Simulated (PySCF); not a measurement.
# C5H4Cl2O (SMILES O=C1CC=C1C(Cl)Cl): what the fields show

The calculation's input:

```
{"job": {"kind": "nmr", "xc": "PBE0", "basis": "pcSseg-1"}, "charge": 0, "multiplicity": 1}
O     -0.936233     1.356735     1.939088
C     -0.750313     0.729022     0.926551
C     -1.752338     0.073871    -0.085374
C     -0.604029    -0.714302    -0.603895
C      0.295996    -0.076243     0.090567
C      1.748085    -0.070267     0.053129
Cl     2.657211     1.188052    -1.009296
Cl     2.391694    -1.652620    -0.426704
H     -2.503125    -0.451843     0.375861
H     -2.263974     0.722161    -0.916065
H     -0.775754    -1.358019    -1.468271
H      2.182405     0.190110     1.004207
```

Run with:

```sh
OMP_NUM_THREADS=1 python probes_run.py task.json out
```

Geometry: GFN2-xTB, normal-mode sample at 600 K.

These are results of PBE0/pcSseg-1, SCF density, gas phase, non-relativistic (PySCF), not measurements.

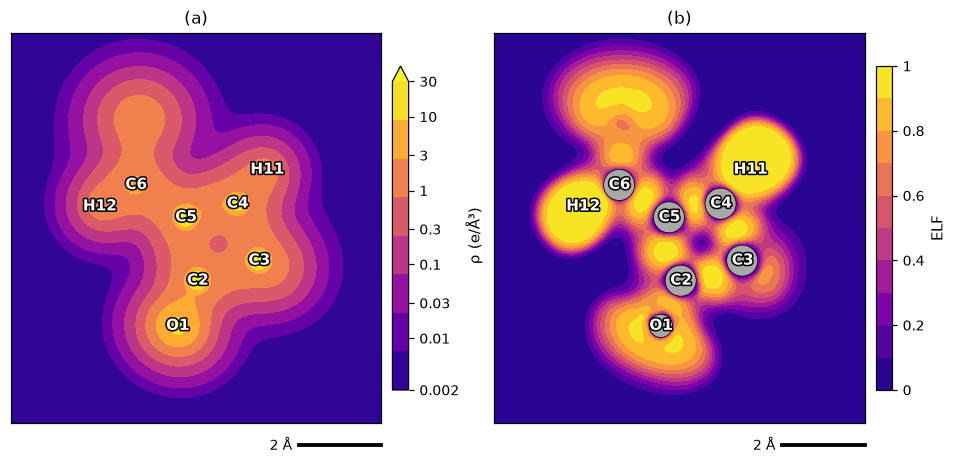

Figure 1. (a) electron density; (b) electron localisation function on the plane of atoms C3, C2 and C5. Grey discs cover the atomic cores in the ELF map.

**What do the fields say about this system?**

The section cuts through O, C and H sites. C–O (1.21 Å): the density is about 3.3 e/Å³ at the midpoint; the ELF peaks at about 0.85 between the atoms: a multiple bond. C–C (1.30 Å): the density is about 2.4 e/Å³ at the midpoint; the ELF peaks at about 0.90 between the atoms; a multiple bond. C–C (1.45 Å): the density is about 1.9 e/Å³ at the midpoint; the ELF peaks at about 0.95 between the atoms; a covalent bond. The ELF also peaks beside O1 and Cl8, away from the bonds: lone-pair regions.

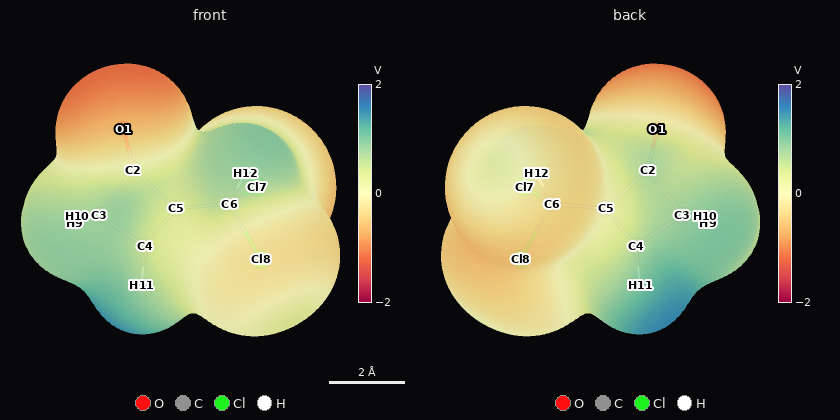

Figure 2. The electrostatic potential painted on the density surface at 0.001 e/bohr³, seen from the front and from behind; red is negative and blue positive.

**Which sites attract a positive test charge, and which a negative one?**

A positive charge is drawn to the negative regions and a negative charge to the positive ones. The most negative region (about −1.2 V) lies over O1, the most positive (about +1.5 V) over H11. Cl7 shows a σ-hole: about +0.2 V at the tip opposite its bond, against about −0.4 V on its flanks. Cl8 shows a σ-hole: about +0.4 V at the tip opposite its bond, against about −0.2 V on its flanks. O1 is a likely acceptor of a hydrogen bond.

**How polar is the molecule by this calculation?**

Its dipole moment is 3.02 D.

The PBE0/pcSseg-1 NMR shielding run behind this (12 atoms in its input) took 46 s (wall time) on one thread (processor not recorded).
